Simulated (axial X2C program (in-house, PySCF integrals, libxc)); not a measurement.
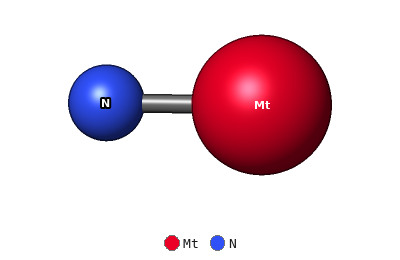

The molecule at the reference distance of 1.649 Å.

## MtN⁺: relativistic diatomic calculation

- system: MtN⁺, single determinant with Ω = 5/2.
- method: PBE0, two-component X2C with atomic mean-field Coulomb and Gaunt terms, Mt dyall-cv3z, N dyall-av3z (cores contracted) (axial X2C program (in-house, PySCF integrals, libxc))

The input:
```
{"zs": [109, 7], "q": 1, "bas": ["dyall-cv3z", "dyall-av3z"], "levels": ["PBE0", "HF", "M06"], "cc": true, "r0": 1.85, "thr": -2.0, "nmax": 90, "npts": 10, "nst": 2, "ntry": 6}
```

The line is the task of a batch: nuclear charges, charge, bases, the levels to run, a first guess of the distance and further settings. This report covers PBE0 with spin-orbit coupling. The log is that of the reference distance 1.649 Å, started from orbitals converged before.

Hardware: 1 thread of Arm Neoverse N1, 60 GiB of memory available, shared host.

Launched within a batch (the task file carries these settings):
```bash
python <driver script> task.json out
```

Log:
```
two-component X2C + atomic mean field  PBE0
basis functions 278  fitting functions 1231  grid points 5074
iter        total energy     max residual
   1     -43917.847183071     2.14e-05
   2     -43917.847183078     3.04e-05
   3     -43917.847183087     1.19e-05
   4     -43917.847183094     1.05e-05
   5     -43917.847183100     2.58e-06
   6     -43917.847183100     1.76e-06
converged
one-electron -59504.10394356  Coulomb 16085.75722540  exact exchange -168.37031959  xc functional -519.52598124  nuclear repulsion 244.85276648  atomic mean-field constant -56.45693060
```

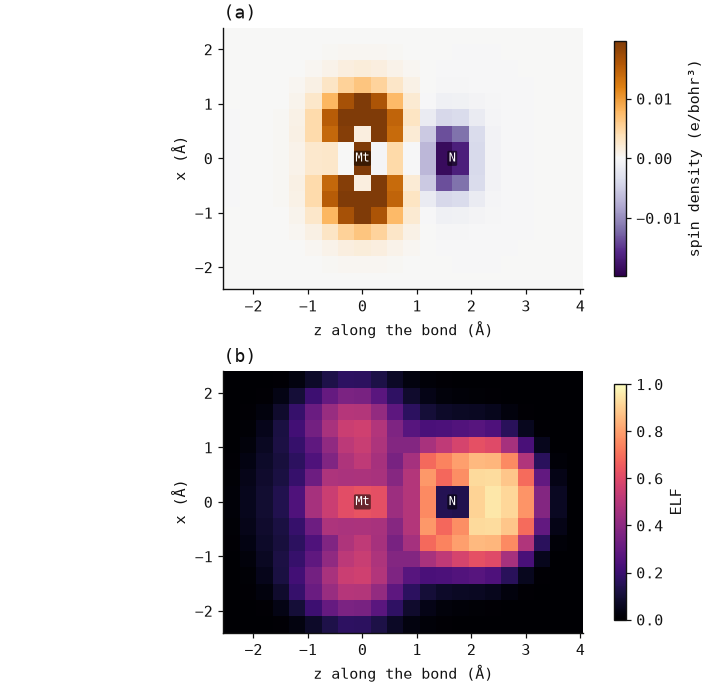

(a) spin density; (b) electron localisation function, in a plane that holds the axis, at 1.65 Å, on points 0.3 Å apart (one half computed, the other mirrored); the structure near the nuclei is finer than these points.

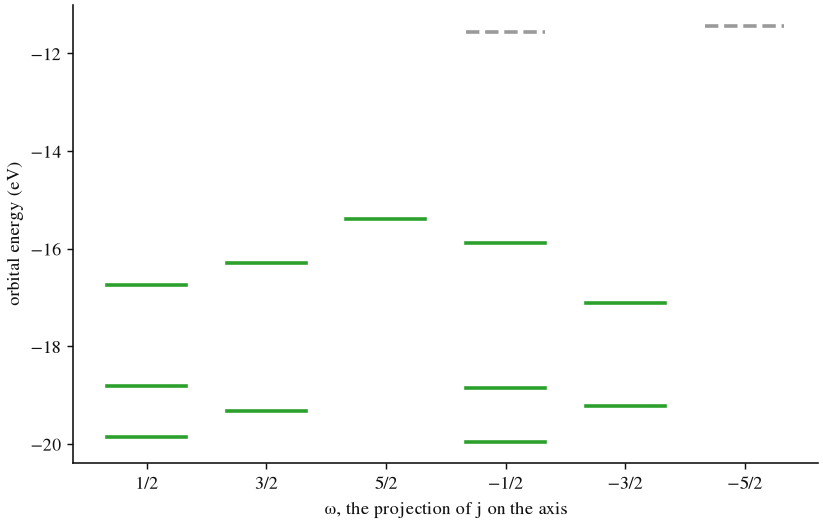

Orbital energies near the frontier at 1.65 Å, filled (solid) and empty (dashed). The highest filled spinor (5/2; 96 % Mt d) lies at −15.39 eV, the lowest empty one (−1/2; 33 % N p, 30 % Mt p) at −11.57 eV.

What the run reported:

- outcome: not converged in a step after the SCF shown
- wall time: 11 s
- peak memory: 0.61 GiB

What went wrong:

The SCF whose log is shown converged, but a later step did not. The run therefore gave no full result.
